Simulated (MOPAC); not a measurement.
**CH6AlNSi (SMILES [SiH3][N]1[CH2][AlH]1): AM1**

What is the electrostatic solvation energy at fixed shape (COSMO, benzene) of CH6AlNSi at AM1? 

Program for the calculation: MOPAC 23.2.5.

## 1. The molecule

CH6AlNSi: 10 atoms, total charge 0, spin state singlet. SMILES: `[SiH3][N]1[CH2][AlH]1`. The shape comes from GFN2-xTB, which is rough for such elements, and wasn't checked as a minimum.

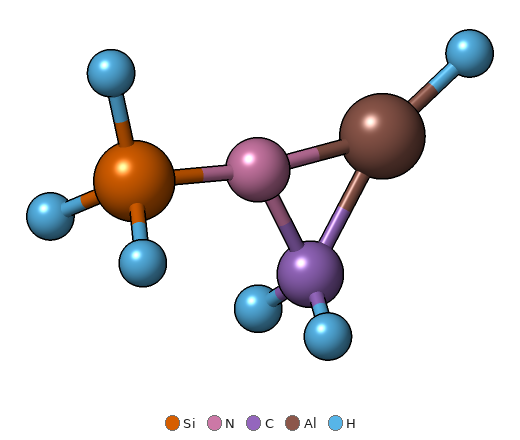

Viewed from a chosen angle; silicon orange, nitrogen pink, carbon purple, aluminium brown, hydrogen blue.

## 2. Energy and forces at AM1

calc.mop

```
AM1 DISP GRADIENTS BONDS 1SCF AUX(PRECISION=6) THREADS=1
gradient of CH6AlNSi

Si -1.125040 1 1.061390 1 -0.425480 1
N 0.330510 1 0.152880 1 -0.212490 1
C 0.320830 1 -1.109780 1 0.742310 1
Al 1.928380 1 -0.615540 1 -0.187660 1
H -2.161830 1 0.206460 1 -1.025400 1
H -1.607010 1 1.523220 1 0.885220 1
H -0.771320 1 2.177370 1 -1.300290 1
H 0.079620 1 -0.836740 1 1.770070 1
H -0.383980 1 -1.868270 1 0.400190 1
H 3.389840 1 -0.691000 1 -0.646460 1
```

The run is started by

```sh
mopac calc.mop
```

calc.out, cut to the lines that bear on the results:

```text
MOPAC v23.2.5
AM1 CALCULATION RESULTS
[...]
           Empirical Formula: C H6 N Si Al  =    10 atoms
      MOLECULAR POINT GROUP   :   Cs
[...]
     SCF FIELD WAS ACHIEVED
[...]
                              SUM =         35.68363 KCAL/MOL = FINAL HEAT OF FORMATION
          TOTAL ENERGY            =       -549.49129 EV
          ELECTRONIC ENERGY       =      -1711.97121 EV
          CORE-CORE REPULSION     =       1162.47992 EV
          COSMO AREA              =        138.73 SQUARE ANGSTROMS
          COSMO VOLUME            =        134.32 CUBIC ANGSTROMS
          GRADIENT NORM           =        236.04805          =       74.64495 PER ATOM
          IONIZATION POTENTIAL    =          9.371946 EV
          HOMO LUMO ENERGIES (EV) =         -9.372 -0.381
          NO. OF FILLED LEVELS    =         11
          MOLECULAR WEIGHT        =         87.1321         POINT GROUP:  Cs
[...]
                             CARTESIAN COORDINATES
   1   Si       -1.125040000     1.061390000    -0.425480000
   2    N        0.330510000     0.152880000    -0.212490000
   3    C        0.320830000    -1.109780000     0.742310000
   4   Al        1.928380000    -0.615540000    -0.187660000
   5    H       -2.161830000     0.206460000    -1.025400000
   6    H       -1.607010000     1.523220000     0.885220000
   7    H       -0.771320000     2.177370000    -1.300290000
   8    H        0.079620000    -0.836740000     1.770070000
   9    H       -0.383980000    -1.868270000     0.400190000
  10    H        3.389840000    -0.691000000    -0.646460000
           Empirical Formula: C H6 N Si Al  =    10 atoms
[...]
              NET ATOMIC CHARGES AND DIPOLE CONTRIBUTIONS
  ATOM NO.   TYPE          CHARGE      No. of ELECS.   s-Pop       p-Pop
    1         Si           0.994663        3.0053     0.82769     2.17765
    2          N          -0.644359        5.6444     1.60837     4.03599
    3          C          -0.252832        4.2528     1.27828     2.97455
    4         Al           0.374187        2.6258     1.02011     1.60571
    5          H          -0.221754        1.2218     1.22175
    6          H          -0.220185        1.2202     1.22018
    7          H          -0.208703        1.2087     1.20870
    8          H           0.077830        0.9222     0.92217
    9          H           0.076405        0.9236     0.92359
   10          H           0.024747        0.9753     0.97525
 DIPOLE           X         Y         Z       TOTAL
 POINT-CHG.     1.746    -0.255    -0.423     1.814
 HYBRID        -1.104     0.251     0.195     1.149
 SUM            0.641    -0.004    -0.228     0.681
[...]
 * JOB ENDED NORMALLY *
[...]
```

Wall time 0.04 s (1 thread of Arm Neoverse N1, shared host).

## 3. Energy and one-electron properties at AM1 (COSMO benzene)

mol.xyz

```xyz
10
CH6AlNSi
Si    -1.125040     1.061390    -0.425480
N      0.330510     0.152880    -0.212490
C      0.320830    -1.109780     0.742310
Al     1.928380    -0.615540    -0.187660
H     -2.161830     0.206460    -1.025400
H     -1.607010     1.523220     0.885220
H     -0.771320     2.177370    -1.300290
H      0.079620    -0.836740     1.770070
H     -0.383980    -1.868270     0.400190
H      3.389840    -0.691000    -0.646460
```

input.mop

```
VECTORS EPS=2.27 BONDS MULLIK 1SCF AM1 THREADS=1 AUX(PRECISION=6)
CH6AlNSi

Si -1.12504 1  1.06139 1 -0.42548 1
N   0.33051 1  0.15288 1 -0.21249 1
C   0.32083 1 -1.10978 1  0.74231 1
Al  1.92838 1 -0.61554 1 -0.18766 1
H  -2.16183 1  0.20646 1 -1.02540 1
H  -1.60701 1  1.52322 1  0.88522 1
H  -0.77132 1  2.17737 1 -1.30029 1
H   0.07962 1 -0.83674 1  1.77007 1
H  -0.38398 1 -1.86827 1  0.40019 1
H   3.38984 1 -0.69100 1 -0.64646 1
```

The run is started by

```sh
obabel mol.xyz -omop -xk "VECTORS EPS=2.27 BONDS MULLIK 1SCF AM1 THREADS=1 AUX(PRECISION=6)" -O input.mop
mopac input.mop
```

input.out:

```text
MOPAC v23.2.5
AM1 CALCULATION RESULTS

 *  AM1        - The AM1 Hamiltonian to be used
 *  EPS=2.27   - USE COSMO IMPLICIT SOLVATION MODEL
 *  1SCF       - DO 1 SCF AND THEN STOP
 *  THREADS=1  - MULTI-THREADING NOT USED
 *  AUX        - OUTPUT AUXILIARY INFORMATION
 *  VECTORS    - FINAL EIGENVECTORS TO BE PRINTED
 *  BONDS      - FINAL BOND-ORDER MATRIX TO BE PRINTED
 *  MULLIK     - THE MULLIKEN ANALYSIS TO BE PERFORMED
VECTORS EPS=2.27 BONDS MULLIK 1SCF AM1 THREADS=1 AUX(PRECISION=6)
 CH6AlNSi

   ATOM   CHEMICAL          X               Y               Z
  NUMBER   SYMBOL      (ANGSTROMS)     (ANGSTROMS)     (ANGSTROMS)

     1      Si         -1.12504000  *   1.06139000  *  -0.42548000  *
     2       N          0.33051000  *   0.15288000  *  -0.21249000  *
     3       C          0.32083000  *  -1.10978000  *   0.74231000  *
     4      Al          1.92838000  *  -0.61554000  *  -0.18766000  *
     5       H         -2.16183000  *   0.20646000  *  -1.02540000  *
     6       H         -1.60701000  *   1.52322000  *   0.88522000  *
     7       H         -0.77132000  *   2.17737000  *  -1.30029000  *
     8       H          0.07962000  *  -0.83674000  *   1.77007000  *
     9       H         -0.38398000  *  -1.86827000  *   0.40019000  *
    10       H          3.38984000  *  -0.69100000  *  -0.64646000  *

          CARTESIAN COORDINATES

    NO.       ATOM           X           Y           Z

     1        Si         -1.1250      1.0614     -0.4255
     2         N          0.3305      0.1529     -0.2125
     3         C          0.3208     -1.1098      0.7423
     4        Al          1.9284     -0.6155     -0.1877
     5         H         -2.1618      0.2065     -1.0254
     6         H         -1.6070      1.5232      0.8852
     7         H         -0.7713      2.1774     -1.3003
     8         H          0.0796     -0.8367      1.7701
     9         H         -0.3840     -1.8683      0.4002
    10         H          3.3898     -0.6910     -0.6465

           Empirical Formula: C H6 N Si Al  =    10 atoms

      MOLECULAR POINT GROUP   :   Cs

      RHF CALCULATION, NO. OF DOUBLY OCCUPIED LEVELS = 11

 -------------------------------------------------------------------------------
 VECTORS EPS=2.27 BONDS MULLIK 1SCF AM1 THREADS=1 AUX(PRECISION=6)
 CH6AlNSi

     1SCF WAS SPECIFIED, SO BFGS WAS NOT USED
     SCF FIELD WAS ACHIEVED

                              AM1 CALCULATION

          FINAL HEAT OF FORMATION =         34.89110 KCAL/MOL =     145.98436 KJ/MOL
          VAN DER WAALS AREA      =        138.73 SQUARE ANGSTROMS

          DIELECTRIC ENERGY       =         -0.03636 EV
          COSMO AREA              =        138.73 SQUARE ANGSTROMS
          COSMO VOLUME            =        134.32 CUBIC ANGSTROMS

          IONIZATION POTENTIAL    =          9.366853 EV
          HOMO LUMO ENERGIES (EV) =         -9.367 -0.307
          NO. OF FILLED LEVELS    =         11
          MOLECULAR WEIGHT        =         87.1321         POINT GROUP:  Cs

          MOLECULAR DIMENSIONS (Angstroms)

            Atom       Atom       Distance
            H    10    H     6     5.67603
            H     7    H     8     4.24665
            H     5    H     6     2.21653

          SCF CALCULATIONS        =          2

          WALL-CLOCK TIME         =      0.016 SECONDS
          COMPUTATION TIME        =      0.013 SECONDS

   ATOM   CHEMICAL          X               Y               Z
  NUMBER   SYMBOL      (ANGSTROMS)     (ANGSTROMS)     (ANGSTROMS)

     1      Si         -1.12504000  *   1.06139000  *  -0.42548000  *
     2       N          0.33051000  *   0.15288000  *  -0.21249000  *
     3       C          0.32083000  *  -1.10978000  *   0.74231000  *
     4      Al          1.92838000  *  -0.61554000  *  -0.18766000  *
     5       H         -2.16183000  *   0.20646000  *  -1.02540000  *
     6       H         -1.60701000  *   1.52322000  *   0.88522000  *
     7       H         -0.77132000  *   2.17737000  *  -1.30029000  *
     8       H          0.07962000  *  -0.83674000  *   1.77007000  *
     9       H         -0.38398000  *  -1.86827000  *   0.40019000  *
    10       H          3.38984000  *  -0.69100000  *  -0.64646000  *

                             CARTESIAN COORDINATES

   1   Si       -1.125040000     1.061390000    -0.425480000
   2    N        0.330510000     0.152880000    -0.212490000
   3    C        0.320830000    -1.109780000     0.742310000
   4   Al        1.928380000    -0.615540000    -0.187660000
   5    H       -2.161830000     0.206460000    -1.025400000
   6    H       -1.607010000     1.523220000     0.885220000
   7    H       -0.771320000     2.177370000    -1.300290000
   8    H        0.079620000    -0.836740000     1.770070000
   9    H       -0.383980000    -1.868270000     0.400190000
  10    H        3.389840000    -0.691000000    -0.646460000

           Empirical Formula: C H6 N Si Al  =    10 atoms

      MOLECULAR POINT GROUP   :   Cs

                EIGENVECTORS

   Root No.       3         4         5         6         7         8         9        10

                 3 a'      1 a"      4 a'      5 a'      6 a'      2 a"      7 a'      8 a'

               -16.792   -14.346   -14.269   -13.721   -12.680   -12.210   -11.186    -9.580

  S  Si    1    0.4951   -0.0353    0.3417   -0.0738   -0.0150    0.0000    0.0163    0.0812
  Px Si    1    0.0443    0.0940   -0.2641    0.3046   -0.0382   -0.1386    0.2449    0.1727
  Py Si    1   -0.0531    0.1357    0.2570    0.1301   -0.2824   -0.3224    0.1807   -0.1467
  Pz Si    1    0.0284    0.2194   -0.0749   -0.1952    0.2330   -0.4173   -0.2223    0.0571
  S   N    2   -0.0198    0.0107   -0.0916    0.0579   -0.0047    0.0013   -0.0756   -0.0772
  Px  N    2   -0.4566    0.0821    0.2971    0.1437   -0.2544   -0.0488   -0.3641   -0.2611
  Py  N    2    0.2748    0.2536   -0.0735    0.3899   -0.0023   -0.1052   -0.2203    0.1908
  Pz  N    2   -0.0540    0.3304    0.0090   -0.3408    0.0886   -0.1452    0.2887   -0.0784
  S   C    3    0.0520   -0.0023    0.0255    0.0432   -0.0309   -0.0004    0.0536    0.1253
  Px  C    3   -0.2404    0.1304    0.2578   -0.0123   -0.0722    0.0860   -0.0104    0.6353
  Py  C    3   -0.1270    0.3459    0.0334   -0.3379    0.0555    0.1951    0.2728   -0.2216
  Pz  C    3    0.1775    0.4628   -0.0340    0.2622   -0.0181    0.2649   -0.1989   -0.0416
  S  Al    4   -0.3017   -0.0440    0.4112    0.2760    0.3407    0.0006   -0.0094    0.1154
  Px Al    4    0.1273    0.0522    0.0056    0.1387    0.4241    0.0018    0.2087   -0.1190
  Py Al    4   -0.0542    0.1162    0.0069    0.0597   -0.0807    0.0003   -0.1766   -0.3706
  Pz Al    4   -0.0042    0.1532    0.0190   -0.0924   -0.0881   -0.0039    0.0597    0.3141
  S   H    5    0.2557   -0.2076    0.2918   -0.2286    0.0733    0.4775   -0.2400   -0.0263
  S   H    6    0.2602    0.1391    0.3188   -0.2472    0.1084   -0.4491   -0.2873   -0.0098
  S   H    7    0.2367   -0.0291    0.3843    0.1873   -0.3806   -0.0323    0.4524   -0.1241
  S   H    8    0.1570    0.3856   -0.0395    0.1538   -0.0041    0.2488   -0.0825   -0.1536
  S   H    9    0.1567   -0.3714   -0.1175    0.1505   -0.0035   -0.2450   -0.0858   -0.1650
  S   H   10   -0.0725   -0.0250    0.2258    0.2595    0.5567    0.0027    0.1823   -0.1465

   Root No.      11        12        13        14        15        16        17        18

                 3 a"      4 a"      9 a'     10 a'     11 a'     12 a'      5 a"     13 a'

                -9.367    -0.307     0.657     1.057     1.810     1.922     2.104     2.772

  S  Si    1    0.0013    0.0032    0.1016    0.1248   -0.4088   -0.3367   -0.0142    0.4218
  Px Si    1   -0.0270   -0.0324    0.1392    0.2878    0.5953   -0.2081    0.2103    0.2057
  Py Si    1   -0.0680   -0.0903   -0.1693   -0.2910   -0.0865   -0.4596    0.4527   -0.2571
  Pz Si    1   -0.0852   -0.1118    0.0856    0.1267   -0.1577    0.4216    0.5862    0.1352
  S   N    2    0.0021   -0.0045   -0.2059   -0.2771   -0.0912    0.0998   -0.0018   -0.2103
  Px  N    2    0.1978   -0.0854   -0.1018   -0.0385    0.1650    0.0446   -0.0589    0.3164
  Py  N    2    0.4634   -0.1927    0.0067   -0.0312   -0.0025   -0.0585   -0.1317   -0.0067
  Pz  N    2    0.6030   -0.2526    0.0372    0.0435   -0.0447    0.0264   -0.1768   -0.0999
  S   C    3    0.0028   -0.0004   -0.1199    0.1992    0.0023   -0.1071    0.0016   -0.0922
  Px  C    3   -0.0348   -0.0075   -0.2726    0.3000   -0.0944    0.0122   -0.0078   -0.2848
  Py  C    3   -0.1133   -0.0088    0.1122    0.0019    0.1324   -0.1696   -0.0112    0.1718
  Pz  C    3   -0.1431   -0.0152    0.0084   -0.1027   -0.0677    0.1243   -0.0213   -0.0326
  S  Al    4    0.0021    0.0057    0.6582   -0.1092   -0.0426   -0.0316   -0.0005   -0.0623
  Px Al    4    0.0837    0.2458    0.0127   -0.1325    0.0340   -0.0046    0.0413   -0.3873
  Py Al    4    0.1708    0.5341    0.0572    0.5950   -0.1424   -0.1042    0.0859   -0.2023
  Pz Al    4    0.2472    0.7010   -0.0587   -0.4079    0.0891    0.0814    0.1151    0.2873
  S   H    5    0.2801   -0.1235   -0.0397   -0.0076    0.3923   -0.0049    0.4300   -0.1437
  S   H    6   -0.2642    0.1155   -0.0502   -0.0163    0.4321   -0.0436   -0.3821   -0.1571
  S   H    7   -0.0181    0.0076    0.0578    0.0993    0.0747    0.6002   -0.0234   -0.0373
  S   H    8   -0.2144   -0.0439    0.0096   -0.0676   -0.0006    0.0114    0.0171   -0.0158
  S   H    9    0.2087    0.0441    0.0085   -0.0661   -0.0001    0.0110   -0.0174   -0.0164
  S   H   10   -0.0012   -0.0047   -0.5754    0.1025    0.0150    0.0406   -0.0002    0.3100

              NET ATOMIC CHARGES AND DIPOLE CONTRIBUTIONS

  ATOM NO.   TYPE          CHARGE      No. of ELECS.   s-Pop       p-Pop
    1         Si           1.025584        2.9744     0.82245     2.15196
    2          N          -0.651187        5.6512     1.60858     4.04261
    3          C          -0.260837        4.2608     1.27895     2.98189
    4         Al           0.395512        2.6045     1.01711     1.58738
    5          H          -0.233794        1.2338     1.23379
    6          H          -0.232855        1.2329     1.23286
    7          H          -0.218794        1.2188     1.21879
    8          H           0.077418        0.9226     0.92258
    9          H           0.076500        0.9235     0.92350
   10          H           0.022454        0.9775     0.97755
 DIPOLE           X         Y         Z       TOTAL
 POINT-CHG.     1.975    -0.325    -0.454     2.053
 HYBRID        -1.148     0.268     0.197     1.195
 SUM            0.827    -0.056    -0.258     0.868

          ATOMIC ORBITAL ELECTRON POPULATIONS

     Atom    s        px        py        pz
    1 Si   0.82245   0.66174   0.72417   0.76605
    2  N   1.60858   1.26650   1.30905   1.46705
    3  C   1.27895   1.12368   0.92034   0.93787
    4 Al   1.01711   0.66447   0.48859   0.43431
    5  H   1.23379
    6  H   1.23286
    7  H   1.21879
    8  H   0.92258
    9  H   0.92350
   10  H   0.97755

          BONDING CONTRIBUTION OF EACH M.O.

  1.4516  1.4467  1.9720  1.8620  1.8855  1.9414  1.9815  1.9072  1.8725  2.0178
  1.2677 -0.9326 -2.0518 -1.5977 -1.9066 -1.9079 -1.9180 -1.8188 -1.6506 -1.9109
 -1.9351 -1.9758

            (VALENCIES)   BOND ORDERS

     1 Si     (3.699)     7  H 0.933     6  H 0.914     5  H 0.913     2  N 0.862     4 Al 0.050     3  C 0.024

     2  N     (3.073)     4 Al 1.194     3  C 0.953     1 Si 0.862     9  H 0.014     8  H 0.014     5  H 0.013
                          6  H 0.012

     3  C     (3.840)     9  H 0.961     8  H 0.961     2  N 0.953     4 Al 0.902     1 Si 0.024    10  H 0.023
                          7  H 0.014

     4 Al     (3.163)     2  N 1.194    10  H 0.966     3  C 0.902     1 Si 0.050     5  H 0.014     6  H 0.014
                          8  H 0.011     9  H 0.011

     5  H     (0.945)     1 Si 0.913     4 Al 0.014     2  N 0.013

     6  H     (0.946)     1 Si 0.914     4 Al 0.014     2  N 0.012

     7  H     (0.952)     1 Si 0.933     3  C 0.014

     8  H     (0.994)     3  C 0.961     2  N 0.014     4 Al 0.011

     9  H     (0.994)     3  C 0.961     2  N 0.014     4 Al 0.011

    10  H     (0.999)     4 Al 0.966     3  C 0.023

           MULLIKEN POPULATION ANALYSIS

        MULLIKEN POPULATIONS AND CHARGES

      NO.  ATOM   POPULATION      CHARGE
        1   Si     2.666926      1.333074
        2    N     5.832616     -0.832616
        3    C     4.436213     -0.436213
        4   Al     2.411265      0.588735
        5    H     1.306371     -0.306371
        6    H     1.305555     -0.305555
        7    H     1.291151     -0.291151
        8    H     0.880216      0.119784
        9    H     0.881479      0.118521
       10    H     0.988209      0.011791

 *                    *
 * JOB ENDED NORMALLY *
 *                    *

 TOTAL JOB TIME:             0.03 SECONDS

 == MOPAC DONE ==
```

Run time: 0.04 s. Hardware: 1 thread of Arm Neoverse N1, shared host.

Atomic charges (e):

| atom | program's own | Mulliken |
| --- | --- | --- |
| Si1 | +1.026 | +1.333 |
| N2 | -0.651 | -0.833 |
| C3 | -0.261 | -0.436 |
| Al4 | +0.396 | +0.589 |
| H5 | -0.234 | -0.306 |
| H6 | -0.233 | -0.306 |
| H7 | -0.219 | -0.291 |
| H8 | +0.077 | +0.120 |
| H9 | +0.077 | +0.119 |
| H10 | +0.022 | +0.012 |

## 4. What came out

At AM1:

```
                                            quantity          value
                             gas phase: total energy   -20.19343 Eh
                            gas phase: dipole moment         0.68 D
                              gas phase: HOMO energy       -9.37 eV
                              gas phase: LUMO energy       -0.38 eV
                            gas phase: HOMO–LUMO gap        8.99 eV
gas phase: heat of formation at this unrelaxed shape  35.7 kcal/mol
                 gas phase: largest force on an atom     6.270 eV/Å
                       COSMO, benzene: dipole moment         0.87 D
                         COSMO, benzene: HOMO energy       -9.37 eV
                         COSMO, benzene: LUMO energy       -0.31 eV
                       COSMO, benzene: HOMO–LUMO gap        9.06 eV
                   COSMO, benzene: heat of formation  34.9 kcal/mol
    energy change from gas to solvent at fixed shape      -0.034 eV
```

**Reading.** The solvent model (COSMO, benzene) lowers the energy by 0.03 eV (−0.8 kcal/mol) at the same shape. It holds the electrostatic part alone, without cavity or dispersion terms. The largest force (gas phase) is 6.27 eV/Å: the shape isn't a stationary point for this species at this level.
